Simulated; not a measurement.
# Dielectric response of LiCl (001) films, part 4 of 4

How well do thin rocksalt LiCl (001) films screen a perpendicular field?

Plane-wave DFT, LDA, built-in PAW (set soft_1); PAW set soft_1.

So far. Step 17 (Response with the atoms relaxed, 10 atoms, units 5): The induced dipole is that of a conductor 11.08 Å thick. Step 18 (Relaxation, 16 atoms, units 8): The gap is 5.70 eV, with the valence edge 7.07 eV and the conduction edge 1.37 eV under the upper vacuum level.

### Step 20. Single point on the relaxed film, 16 atoms, units 8

The next thickness, treated alike, so that differences show the interior and the faces cancel.

File input.yaml:

```yaml
crystal:
  lattice:
    - [3.63452886, 0.0, 0.0]
    - [0.0, 3.63452886, 0.0]
    - [0.0, 0.0, 35.99]
  atoms:
    - { symbol: Li, position: [0.5, 0.5, 0.2663458554] }
    - { symbol: Cl, position: [0.0, 0.0, 0.2621349989] }
    - { symbol: Li, position: [0.0, 0.0, 0.3298345399] }
    - { symbol: Cl, position: [0.5, 0.5, 0.3314898893] }
    - { symbol: Li, position: [0.5, 0.5, 0.398977775] }
    - { symbol: Cl, position: [0.0, 0.0, 0.3984469716] }
    - { symbol: Li, position: [0.0, 0.0, 0.466050182] }
    - { symbol: Cl, position: [0.5, 0.5, 0.4662757258] }
    - { symbol: Li, position: [0.5, 0.5, 0.5339498241] }
    - { symbol: Cl, position: [0.0, 0.0, 0.5337242889] }
    - { symbol: Li, position: [0.0, 0.0, 0.6010222297] }
    - { symbol: Cl, position: [0.5, 0.5, 0.6015530229] }
    - { symbol: Li, position: [0.5, 0.5, 0.6701654546] }
    - { symbol: Cl, position: [0.0, 0.0, 0.6685101113] }
    - { symbol: Li, position: [0.0, 0.0, 0.7336541458] }
    - { symbol: Cl, position: [0.5, 0.5, 0.7378649849] }
kpoints:
  mp_grid: { grid: [8, 8, 1] }
hamiltonian:
  xc: lda
  pseudopotentials: { kind: paw, paw: { folder: soft_1 }, xc_functional: pbe }
scf:
  occupations: { method: fixed }
  convergence: { dr2_threshold: 1.0e-09 }
efield:
  axis: 3
  dipole_correction: true
  ramp_position: 0.97
  ramp_width: 0.06
output:
  eigenvalues: true
  dos: { projected: true, e_range: [-7, 7] }
  write_potential: true
  write_density: true
  volumetric_format: npy
checkpoint:
  write: end8.run
  compress: false
  write_wavefunctions: false
```

On the command line:

```sh
dft run input.yaml --threads 4 --pin off --max-ram 8192MiB --backend cpu --events-out ev --progress --plain --runs-dir out
```

Numbers of over 12 decimals in the logs are rounded to 6 here.

What it wrote:

```text
[...]
Crystal: 16 atoms, lattice volume = 475.421 Å³
Basis set: ecut = 420 eV, 9225 PW (Γ)
Bands: 56, of which v1, the nominal top of the filled ones, is band 40 counted from 1 (39 counted from 0)
Symmetry: 8 space group operations
k-points: 15 of 64
[...]
k-point 1: bands = [... 36 lower, -2.3375, -2.3286, -2.3092, -2.2005, 3.7308, 3.7325, 4.5700, 4.9675, ... 12 higher]
  k-point 2: bands = [... 36 lower, -2.4106, -2.3970, -2.3052, -2.2358, 4.1616, 4.1633, 4.8984, 4.9750, ... 12 higher]
  k-point 14: bands = [... 36 lower, -3.2721, -3.2721, -2.9296, -2.9296, 5.3828, 5.3828, 5.6911, 5.6911, ... 12 higher]
[key lines of the parts left out:]
SCF converged after 10 iterations
Free energy (F): -9995.203788 eV
Fermi energy:    -2.196261 eV
Dipole field:    D = 0.000000 V/Å  (p = 0.000000 e·Å, saw-weighted, corrected)
Work function:   Φ+ = 7.0707 eV   Φ− = 7.0707 eV
```

Wall time 11 s (4 threads of AMD EPYC 7R13 (Zen 3), shared host); peak memory 1.1 GiB; 43 s of CPU time.

The electron's electrostatic potential energy less the highest filled level oscillates, so the rows of the table below give means over windows of 2.37 Å about each position, cut where the curve ends. Its maxima inside the range that stand out by 2 % of the span (Å: eV): 12.0: 0.478, 14.4: 0.542, 16.7: 0.523, 19.3: 0.523, 21.6: 0.542, 24.0: 0.478. Its minima: 10.7: -0.160, 13.2: -0.0576, 15.6: -0.0861, 17.9: -0.0733, 20.4: -0.0861, 22.8: -0.0576, 25.3: -0.160.

Running mean over 2.57 Å of the planar mean; the ramp of the sawtooth is left out. Electron's electrostatic potential energy less the highest filled level against z; means over each step:

| z (Å) | electron's electrostatic potential energy less the highest filled level (eV) |
| --- | --- |
| 4.59 | 7.07 |
| 6.96 | 6.54 |
| 9.33 | 1.07 |
| 11.70 | 0.207 |
| 14.07 | 0.270 |
| 16.44 | 0.253 |
| 18.81 | 0.253 |
| 21.18 | 0.260 |
| 23.55 | 0.230 |
| 25.92 | 0.306 |
| 28.29 | 5.08 |
| 30.66 | 7.07 |

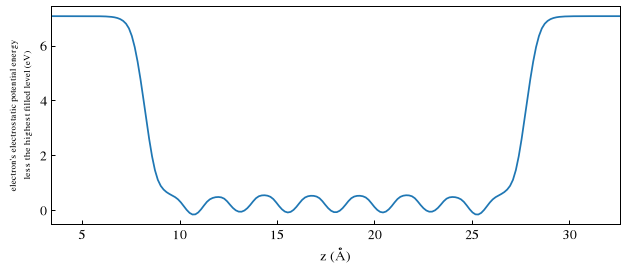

Electron's electrostatic potential energy less the highest filled level against z.

The gap is 5.70 eV, with the valence edge 7.07 eV and the conduction edge 1.37 eV under the upper vacuum level.

### Step 21. Single point, 16 atoms, units 8, field 0.1 V/Å

Changes to input.yaml since step 20:

```diff
@@ -29,3 +29,3 @@
   occupations: { method: fixed }
-  convergence: { dr2_threshold: 1.0e-09 }
+  convergence: { dr2_threshold: 1.0e-10 }
 efield:
@@ -33,7 +33,6 @@
   dipole_correction: true
-  ramp_position: 0.97
-  ramp_width: 0.06
+  ramp_position: 0.9554
+  ramp_width: 0.0892
+  amplitude: 0.1
 output:
-  eigenvalues: true
-  dos: { projected: true, e_range: [-7, 7] }
   write_potential: true
@@ -41,5 +40 @@
   volumetric_format: npy
-checkpoint:
-  write: end8.run
-  compress: false
-  write_wavefunctions: false
```

What it wrote:

```text
[...]
Crystal: 16 atoms, lattice volume = 475.421 Å³
Basis set: ecut = 420 eV, 9225 PW (Γ)
Bands: 56, of which v1, the nominal top of the filled ones, is band 40 counted from 1 (39 counted from 0)
Symmetry: 8 space group operations
k-points: 15 of 64
[...]
k-point 0: bands = [... 36 lower, -2.3046, -2.3046, -2.0823, -2.0823, 3.1514, 3.8486, 4.2733, 4.5053, ... 12 higher]
  k-point 1: bands = [... 36 lower, -2.2930, -2.2731, -2.2278, -2.0772, 3.3607, 4.0849, 4.5065, 4.6742, ... 12 higher]
  k-point 2: bands = [... 36 lower, -2.3827, -2.2893, -2.2789, -2.0752, 3.7969, 4.5120, 4.8075, 4.9483, ... 12 higher]
  k-point 14: bands = [... 36 lower, -3.2083, -3.2063, -3.2063, -2.6515, 5.0999, 5.5767, 5.6961, 5.7101, ... 12 higher]
[key lines of the parts left out:]
SCF converged after 11 iterations
Free energy (F): -9995.208722 eV
Fermi energy:    -2.075207 eV
Dipole field:    D = 0.037563 V/Å  (p = 0.098690 e·Å, saw-weighted, corrected)
```

Elapsed: 11 s, on 4 threads; peak memory 1.1 GiB; 45 s of CPU time.

The dipole is 0.0987 e·Å, and the gap on the mesh 5.227 eV.

### Step 22. Single point, 16 atoms, units 8, field -0.1 V/Å

Changes to input.yaml since step 21:

```diff
@@ -35,3 +35,3 @@
   ramp_width: 0.0892
-  amplitude: 0.1
+  amplitude: -0.1
 output:
```

What it wrote:

```text
[...]
Crystal: 16 atoms, lattice volume = 475.421 Å³
Basis set: ecut = 420 eV, 9225 PW (Γ)
Bands: 56, of which v1, the nominal top of the filled ones, is band 40 counted from 1 (39 counted from 0)
Symmetry: 8 space group operations
k-points: 15 of 64
[...]
k-point 0: bands = [... 36 lower, -2.3046, -2.3046, -2.0823, -2.0823, 3.1514, 3.8486, 4.2726, 4.5021, ... 12 higher]
  k-point 1: bands = [... 36 lower, -2.2930, -2.2731, -2.2278, -2.0772, 3.3607, 4.0849, 4.5057, 4.6712, ... 12 higher]
  k-point 2: bands = [... 36 lower, -2.3827, -2.2893, -2.2789, -2.0752, 3.7969, 4.5120, 4.8075, 4.9481, ... 12 higher]
  k-point 14: bands = [... 36 lower, -3.2083, -3.2063, -3.2063, -2.6515, 5.0999, 5.5767, 5.6961, 5.7101, ... 12 higher]
[key lines of the parts left out:]
SCF converged after 11 iterations
Free energy (F): -9995.208722 eV
Fermi energy:    -2.075206 eV
Dipole field:    D = -0.037562 V/Å  (p = -0.098689 e·Å, saw-weighted, corrected)
```

It took 11 s on 4 threads; peak memory 1 GiB.

The dipole is -0.0987 e·Å, and the gap on the mesh 5.227 eV.

### Step 23. Response with the atoms held, 16 atoms, units 8

This step: plane-wave DFT, LDA, built-in PAW (set soft_1); response to a field along the normal, atoms held; PAW set soft_1.

Local field over the applied field, running mean. From the potentials at -0.1 and 0.1 V/Å; running mean over 2.57 Å, taken twice. Table of local field over applied field by z:

| z (Å) | local field over applied field |
| --- | --- |
| 5.0 | 0.997 |
| 7.5 | 0.782 |
| 10.0 | 0.338 |
| 12.5 | 0.325 |
| 15.0 | 0.325 |
| 17.5 | 0.325 |
| 20.0 | 0.325 |
| 22.5 | 0.324 |
| 25.0 | 0.319 |
| 27.5 | 0.558 |
| 30.0 | 0.975 |

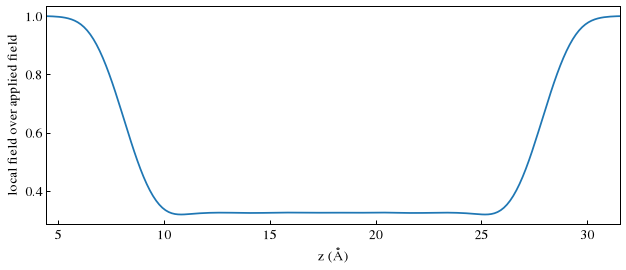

Local field over applied field against z.

The induced dipole is that of a conductor 13.52 Å thick.

### Step 24. Relaxing in the field, 16 atoms, units 8, field 0.05 V/Å

This step: plane-wave DFT, LDA, built-in PAW (set soft_1); PAW set soft_1.

The same pair of relaxations in the field for this thickness.

Changes to input.yaml since step 22:

```diff
@@ -33,5 +33,8 @@
   dipole_correction: true
-  ramp_position: 0.9554
-  ramp_width: 0.0892
-  amplitude: -0.1
+  ramp_position: 0.97
+  ramp_width: 0.06
+  amplitude: 0.05
+relax:
+  f_tol: 0.0006
+  max_steps: 70
 output:
```

What it wrote:

```text
[...]
Crystal: 16 atoms, lattice volume = 475.421 Å³
Basis set: ecut = 420 eV, 9225 PW (Γ)
Bands: 56, of which v1, the nominal top of the filled ones, is band 40 counted from 1 (39 counted from 0)
Symmetry: 8 space group operations
k-points: 15 of 64
[...]
- { symbol: Cl, position: [0.5, 0.5, 0.466223] }
    - { symbol: Li, position: [0.5, 0.5, 0.534013] }
    - { symbol: Cl, position: [0, 0.0, 0.533663] }
    - { symbol: Li, position: [0, 0.0, 0.601084] }
    - { symbol: Cl, position: [0.5, 0.5, 0.601491] }
    - { symbol: Li, position: [0.5, 0.5, 0.670213] }
    - { symbol: Cl, position: [0, 0.0, 0.668456] }
    - { symbol: Li, position: [0, 0.0, 0.733717] }
    - { symbol: Cl, position: [0.5, 0.5, 0.737753] }
[key lines of the parts left out:]
SCF converged after 6 iterations
Free energy (F): -9995.205376 eV
Fermi energy:    -2.190158 eV
Dipole field:    D = 0.024183 V/Å  (p = 0.063537 e·Å, saw-weighted, corrected)
```

The job ended after 23 s (4 threads; peak memory 0.94 GiB).

The relaxation took 4 steps and lowered the energy by 3.6e-4 eV; the largest force on the free atoms ends at 3.8e-4 eV/Å.

The dipole is 0.0635 e·Å, and the gap on the mesh 5.612 eV.

### Step 25. Field on, atoms free, 16 atoms, units 8, field -0.05 V/Å

The opposite sign, again from the field-free geometry; the difference of the two cancels what relaxes without a field.

Changes to input.yaml since step 24:

```diff
@@ -35,3 +35,3 @@
   ramp_width: 0.06
-  amplitude: 0.05
+  amplitude: -0.05
 relax:
```

What it wrote:

```text
[...]
Crystal: 16 atoms, lattice volume = 475.421 Å³
Basis set: ecut = 420 eV, 9225 PW (Γ)
Bands: 56, of which v1, the nominal top of the filled ones, is band 40 counted from 1 (39 counted from 0)
Symmetry: 8 space group operations
k-points: 15 of 64
[...]
- { symbol: Cl, position: [0.5, 0.5, 0.466337] }
    - { symbol: Li, position: [0.5, 0.5, 0.533884] }
    - { symbol: Cl, position: [0, 0.0, 0.533777] }
    - { symbol: Li, position: [0, 0.0, 0.600947] }
    - { symbol: Cl, position: [0.5, 0.5, 0.601619] }
    - { symbol: Li, position: [0.5, 0.5, 0.670097] }
    - { symbol: Cl, position: [0, 0.0, 0.668542] }
    - { symbol: Li, position: [0, 0.0, 0.733568] }
    - { symbol: Cl, position: [0.5, 0.5, 0.737949] }
[key lines of the parts left out:]
SCF converged after 5 iterations
Free energy (F): -9995.205376 eV
Fermi energy:    -2.190183 eV
Dipole field:    D = -0.024184 V/Å  (p = -0.063539 e·Å, saw-weighted, corrected)
```

Elapsed: 27 s, on 4 threads; peak memory 0.94 GiB; 1.7 min of CPU time.

The relaxation took 5 steps and lowered the energy by 3.6e-4 eV; the largest force on the free atoms ends at 2.4e-4 eV/Å.

The dipole is -0.0635 e·Å, and the gap on the mesh 5.612 eV.

### Step 26. Response with the atoms relaxed, 16 atoms, units 8

This step: plane-wave DFT, LDA, built-in PAW (set soft_1); response to a field along the normal, atoms relaxed; PAW set soft_1.

Local field over the applied field, running mean. From the potentials at -0.05 and 0.05 V/Å; running mean over 2.57 Å, taken twice. Local field over applied field against z:

| z (Å) | local field over applied field |
| --- | --- |
| 6 | 0.954 |
| 8 | 0.580 |
| 10 | 0.178 |
| 12 | 0.0842 |
| 14 | 0.153 |
| 16 | 0.126 |
| 18 | 0.135 |
| 20 | 0.125 |
| 22 | 0.153 |
| 24 | 0.0822 |
| 26 | 0.179 |
| 28 | 0.583 |
| 30 | 0.955 |

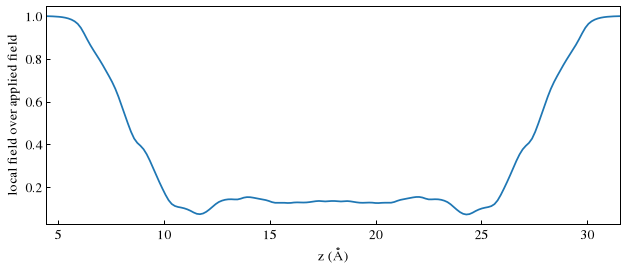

Local field over applied field, plotted against z.

The induced dipole is that of a conductor 17.41 Å thick.

### Step 27. Electronic ε from the series

This step: plane-wave DFT, LDA, built-in PAW (set soft_1); permittivity from the thickness series, atoms held; PAW set soft_1.

Each added layer adds t(1 − 1/ε) to the dipole term, so the slope against thickness gives ε without a choice of where the film ends.

Numbers from this step:

```yaml
slope: 0.6738
intercept_of_the_fit: 1.980 Å
eps_of_the_interior: 3.066
```

Table of equivalent conductor thickness by distance between the outer atoms:

| distance between the outer atoms (Å) | equivalent conductor thickness (Å) |
| --- | --- |
| 4.94 | 5.31 |
| 9.82 | 8.59 |
| 17.12 | 13.5 |

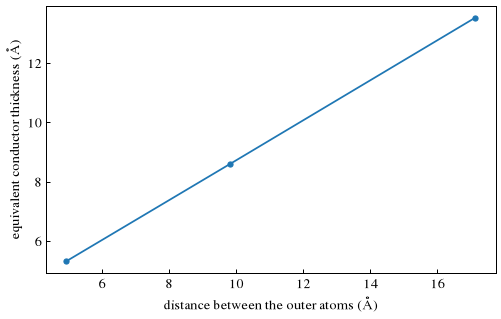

Equivalent conductor thickness against distance between the outer atoms.

By hand, from the thinnest and the thickest film: slope = (13.519 − 5.313) / (17.122 − 4.942) = 0.674, so ε = 1/(1 − 0.674) = 3.06.

### Step 28. Static ε from the series

This step: plane-wave DFT, LDA, built-in PAW (set soft_1); permittivity from the thickness series, atoms relaxed; PAW set soft_1.

The same fit for the relaxed films. The nearer its slope lies to 1, the more ε hangs on small errors.

Numbers from this step:

```
slope                : 0.8604
intercept of the fit : 2.664 Å
ε of the interior    : 7.164
```

Equivalent conductor thickness against distance between the outer atoms:

| distance between the outer atoms (Å) | equivalent conductor thickness (Å) |
| --- | --- |
| 4.94 | 6.93 |
| 9.82 | 11.1 |
| 17.12 | 17.4 |

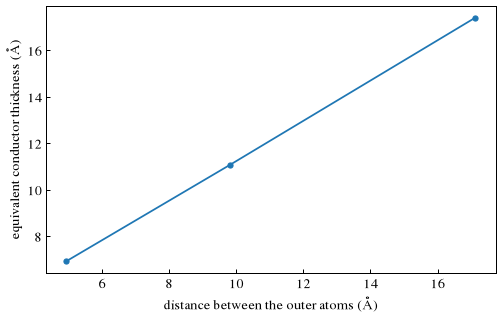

Equivalent conductor thickness, plotted against distance between the outer atoms.

By hand, from the thinnest and the thickest film: slope = (17.407 − 6.935) / (17.120 − 4.943) = 0.860, so ε = 1/(1 − 0.860) = 7.14. One nm of such a film has the capacitance of 3.9/7.14 = 0.55 nm of SiO₂ (its equivalent oxide thickness).

### Step 29. The same run with other settings

This step: plane-wave DFT, LDA, built-in PAW (set soft_1).

System of this step: LiCl (001), 3 units. The cell holds 6 atoms: 3 Li and 3 Cl. Its edges and angles: a = 3.635 Å, b = 3.635 Å, c = 23.140 Å, α = 90.0°, β = 90.0°, γ = 90.0°. It derives from LiCl (rocksalt LiCl). Vacuum lies along c.

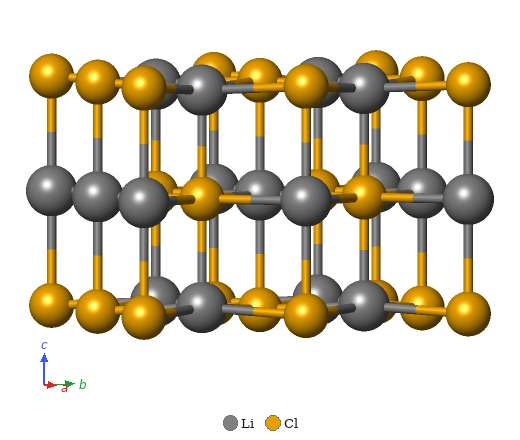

The cell of this step (lithium grey, chlorine orange). 2×2×1 cells are drawn. Some periodic images of atoms are drawn too.

A run with a changed input: it repeats the earlier run at 0.1 V/Å, 3 units with kpoints.mp_grid.grid from [8, 8, 1] to [3, 3, 1] and scf.convergence.dr2_threshold from 1e-10 to 1e-09.

input.yaml, the sections that differ from step 25:

```yaml
crystal:
  lattice:
    - [3.63452886, 0.0, 0.0]
    - [0.0, 3.63452886, 0.0]
    - [0.0, 0.0, 23.14]
  atoms:
    - { symbol: Li, position: [0.5, 0.5, 0.3987404044] }
    - { symbol: Cl, position: [0.0, 0.0, 0.393207925] }
    - { symbol: Li, position: [0.0, 0.0, 0.4999999992] }
    - { symbol: Cl, position: [0.5, 0.5, 0.500000001] }
    - { symbol: Li, position: [0.5, 0.5, 0.6012595943] }
    - { symbol: Cl, position: [0.0, 0.0, 0.606792076] }
kpoints:
  mp_grid: { grid: [3, 3, 1] }
scf:
  occupations: { method: fixed }
  convergence: { dr2_threshold: 1.0e-09 }
efield:
  axis: 3
  dipole_correction: true
  ramp_position: 0.9461
  ramp_width: 0.1078
  amplitude: 0.1
# hamiltonian, output: as in step 25
# relax: removed
```

What it wrote:

```text
[...]
Crystal: 6 atoms, lattice volume = 305.675 Å³
Basis set: ecut = 420 eV, 5933 PW (Γ)
Bands: 21, of which v1, the nominal top of the filled ones, is band 15 counted from 1 (14 counted from 0)
Symmetry: 8 space group operations
k-points: 3 of 9
[...]
SCF iter   1: F=—  HF=-3748.417664 eV  |F-HF|=—  |Δ(HF+E_count)|=         —  Δρ=1.39e-2  dr2=1.64e0  ethr=3.10e-3  p=0.056 e·Å  D=3.32e-2 V/Å  ΔV_dip=-0.77 eV  dr2_dipole=6.44e-4  V_vac-E_F(+/−)=10.81/9.57 eV  ⟨swp⟩=5.7  Hψ=299  notcnv=0  defer=10
[...]
SCF iter  10: F=-3747.835371 eV  HF=-3747.835371 eV  |F-HF|=2.63e-10  |Δ(HF+E_count)|=  5.35e-10  Δρ=2.14e-7  dr2=3.79e-10  ethr=3.33e-12  p=0.039 e·Å  D=2.30e-2 V/Å  ΔV_dip=-0.53 eV  dr2_dipole=1.91e-12  V_vac-E_F(+/−)=7.80/6.33 eV  ⟨swp⟩=14.3  Hψ=411  notcnv=0
SCF 1 converged in 10 iterations: F = -3747.835371 eV  dr2 = 3.79e-10
[...]
SCF converged after 10 iterations
[...]
Free energy (F): -3747.835371 eV
[...]
Internal energy: -3747.835371 eV  (E = F + TS)
E sigma→0 (E₀):  -3747.835371 eV
Fermi energy:    -4.248393 eV
Dipole field:    D = 0.022978 V/Å  (p = 0.038815 e·Å, saw-weighted, corrected)
Work function:   not extracted (applied field tilts the vacuum); planar V_es + V_field profile in the machine report
[...]
--- Band table (eV) ---
  k-point 0: bands = [... 11 lower, -4.6734, -4.6122, -4.2901, -4.2901, 1.3037, 1.7453, 2.6236, 3.4669, ... 2 higher]
  k-point 1: bands = [... 11 lower, -4.7179, -4.6098, -4.4379, -4.2484, 2.2110, 2.6104, 2.9867, 3.6403, ... 2 higher]
  k-point 2: bands = [... 11 lower, -5.3428, -5.2580, -4.9059, -4.5932, 3.1844, 3.4524, 4.2799, 4.3457, ... 2 higher]
```

The job ended after 0.78 s (4 threads; peak memory 0.41 GiB; 2.5 s of CPU time).

| quantity | this run | earlier run | difference |
| --- | --- | --- | --- |
| dipole along the normal (e·Å) | 0.03882 | 0.03879 | 2.8e-5 |
| gap on the k-mesh (eV) | 5.552 | 5.565 | -0.013 |

What moves beyond 0.01 in its unit (for the dipole 0.5 % and 5e-5 e·Å): gap on the k-mesh (-0.0129 eV).

The change shows in the results, which are not taken further.

### Step 30. The same run with other settings

An input spoilt on purpose, to show how the run answers: it repeats the earlier run at 0.1 V/Å, 3 units with efield.ramp_position from 0.9461 to 0.475, and scf.max_iter set to 75.

Changes to input.yaml since step 29:

```diff
@@ -13,3 +13,3 @@
 kpoints:
-  mp_grid: { grid: [3, 3, 1] }
+  mp_grid: { grid: [8, 8, 1] }
 hamiltonian:
@@ -19,3 +19,4 @@
   occupations: { method: fixed }
-  convergence: { dr2_threshold: 1.0e-09 }
+  convergence: { dr2_threshold: 1.0e-10 }
+  max_iter: 75
 efield:
@@ -23,3 +24,3 @@
   dipole_correction: true
-  ramp_position: 0.9461
+  ramp_position: 0.475
   ramp_width: 0.1078
```

What it wrote:

```text
Engine: dft, x86_64-unknown-linux-gnu
Pseudopotentials: kind: paw
Pseudopotential: Li, paw, valence charge 3, recommended cutoff 420 eV (normal), soft_1/Li.paw
Pseudopotential: Cl, paw, valence charge 7, recommended cutoff 420 eV (normal), soft_1/Cl.paw
Functional definition: SPW92
  exchange = slater_x
  correlation = pw_c
Crystal: 6 atoms, lattice volume = 305.675 Å³
Basis set: ecut = 420 eV, 5933 PW (Γ)
Bands: 21, of which v1, the nominal top of the filled ones, is band 15 counted from 1 (14 counted from 0)
Symmetry: 8 space group operations
k-points: 15 of 64
Non-local potential: Li, projectors of the file, l = 0: 3, l = 1: 2, l = 2: 1
Non-local potential: Cl, projectors of the file, l = 0: 2, l = 1: 2, l = 2: 1
PAW form: soft (Blöchl's): semilocal exchange-correlation on the pseudo side does not see the compensation charge
PAW frozen core: Cl, regenerated for the run's functional, and the local potential with it (the file was generated under x = pbe(κ = 0.804, μ = 0.219515), c = pbe(β = 0.066725))
PAW one-centre angular grid: Li, 110 points (default); XC on 64 Gauss nodes
PAW one-centre angular grid: Cl, 110 points (default); XC on 64 Gauss nodes
Initial density: superposition of atomic densities (neutral atoms: chi_scale 0, normalization atom, screened)
Initial wavefunctions: pseudopotential atomic-orbital guess
Functional: x = slater, c = lda
Error: efield: ion 2 (Li) at fractional coordinate 0.5000 along the field axis lies inside the sawtooth ramp with 2 of the planes that the density is read on at each end, [0.4625, 0.5953] — the ramp must sit in vacuum (an ion there feels the fictitious reversed slope); set or move the ramp (efield.ramp_position / ramp_width) or move the geometry
```

Elapsed: 0.16 s, on 4 threads; peak memory 0.29 GiB.

The input was rejected at the start.

The program's message: “Error: efield: ion 2 (Li) at fractional coordinate 0.5000 along the field axis lies inside the sawtooth ramp with 2 of the planes that the density is read on at each end, [0.4625, 0.5953] — the ramp m …”

The fault put into the input: the ramp among the atoms.

### Step 31. Summary of results

```yaml
electronic_eps_from_the_thickness_series: 3.07
static_eps_from_the_thickness_series: 7.16
local_electronic_eps_middle_of_8_units: 3.08
```

What this shows: The films give an electronic ε of 3.07 and a static ε of 7.16. The slope of the series and the field inside the thickest film give 3.07 and 3.08, in agreement. Ions raise ε from 3.07 to 7.16. The in-plane lattice constants are held at typed bulk values. Semilocal functionals tend to overestimate the electronic ε a little.

[Logs are printed without paths, hosts, clocks, repeated set-up lines and the standing remarks that a program may print on its own settings, such as how far it seeks lower states.]

[Hosts, paths, dates, database ids (printed as entryN), source tags and the programs' standing remarks are cut or masked in the printed files.]

[Maps of the electrostatic potential energy from the program leave out the sawtooth potential of an applied field or a dipole correction, so their vacuum need not be flat; planar profiles and work functions include it.]
